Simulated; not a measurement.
# PtS₂: electron bands

A single layer of PtS₂ with a hexagonal cell, 2.4 Å from its lowest to its highest nuclei, with a = 3.538 Å in the plane. The bands below were taken from a PBEsol calculation with spin–orbit coupling by the program (a plane-wave cutoff of 420 eV and 9 × 9 × 1 k-points). Dots are the computed points. Zero is the top of the valence band.

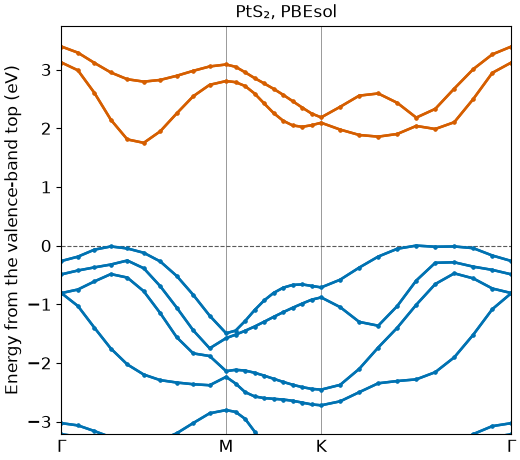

Along this path the valence-band top lies between K and Γ (about 50 % of the way from K) and the conduction-band bottom between Γ and M (about 50 % of the way from Γ). That makes an indirect gap of 1.75 eV. Vertical transitions start at 1.86 eV, between Γ and M (about 40 % of the way from Γ). PBEsol as a rule gives too small a gap, so the measured one is probably larger.

| point | highest filled (eV) | lowest empty (eV) | difference (eV) |
| --- | --- | --- | --- |
| Γ | −0.26 | 3.12 | 3.38 |
| M | −1.49 | 2.80 | 4.30 |
| K | −0.71 | 2.09 | 2.81 |

Cost of the run (SCF and bands, PBEsol, spin-orbit, PtS2, 3 atoms, k-mesh 9×9×1, cutoff 420 eV): 8.5 s of wall time on 8 threads of Intel Xeon Platinum 8581C at 2.10GHz (Emerald Rapids), shared host.
